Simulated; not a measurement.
**C$_{3}$O$_{3}$W (charge +2): single-point calculation**

- system: C$_{3}$O$_{3}$W, charge +2
- method: RKS PBE0-D4/def2-TZVPP

The geometry comes from this level: PBE0-D4/def2-TZVPP.

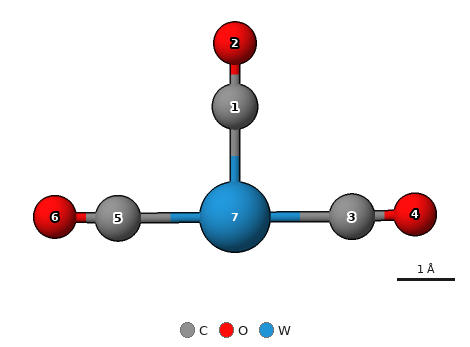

**Figure 1.** The structure as given in the input (ball-and-stick view, seen on its broad side; atoms are numbered from 1 in the order of the input). Sticks mark near contacts.

**Results in brief**

| quantity | value |
| --- | --- |
| outcome | converged |
| total energy | −11047.1645 eV |
| mean-field energy | −11047.0229 eV |
| SCF solution under orbital rotations | stable |
| hardware | 4 threads of Intel Xeon (Granite Rapids), 32 GiB of memory available, shared host |
| wall time | 8 s (CPU time 30 s) |
| peak memory | 0.84 GiB |

**Input file**
```yaml
crystal:
  periodic: [false, false, false]
  atoms:
    - { symbol: C, position_ang: [-1.1693422, 0.37980456, 0.18116894] }
    - { symbol: O, position_ang: [-2.23542872, 0.72608094, 0.34631532] }
    - { symbol: C, position_ang: [1.40121012, 1.58497356, 0.65616317] }
    - { symbol: O, position_ang: [1.75155637, 2.56742244, 1.08020452] }
    - { symbol: C, position_ang: [-0.01165952, -2.03631852, -0.87141083] }
    - { symbol: O, position_ang: [-0.42300637, -2.99890419, -1.28611817] }
    - { symbol: W, position_ang: [0.68667032, -0.22305881, -0.10632295] }
total_charge: 2
basis:
  gaussian: { orbitals: def2-TZVPP }
hamiltonian:
  xc: pbe0
  dispersion: d4
```

Command:
```bash
dft run input.yaml --threads 4 --pin off --max-ram 10240MiB --backend cpu --events-out ev --progress --plain --runs-dir out
```

**Log**
```
Engine: dft, x86_64-unknown-linux-gnu
Functional definition: PBE0
  parameter a = 0.25
  parameter kappa = 0.804
  parameter beta = 0.06672455060314922
  exchange = (1 - a)*pbe_x(kappa = kappa, mu = beta*pi^2/3) + a*exact_x
  correlation = pbe_c(beta = beta)
1393 factors; their error is unknown
mean field evaluation 1: about -11005.6025 eV, gradient 1.4e2 eV
mean field evaluation 2: about -10376.8474 eV, gradient 4.3e2 eV
mean field evaluation 4: about -10917.6971 eV, gradient 2.1e2 eV
mean field evaluation 8: about -11046.6633 eV, gradient 1.9e0 eV
mean field evaluation 16: about -11046.7122 eV, gradient 2.6e-2 eV
mean field evaluation 32: about -11047.0228 eV, gradient 2.3e-5 eV
mean field -11047.02284422 eV, -405.9706015842 hartree, gradient 2.3e-5 eV, S^2 0.000000; 6 other end points of the search recorded, 0 dependent functions left out
reference -11047.02287065 eV, -405.9706025554 hartree; 27, 27 occupied and 215, 215 virtual orbitals, 1393 factors
Total energy: -11047.16446058 eV, -405.9758058894 hartree
```
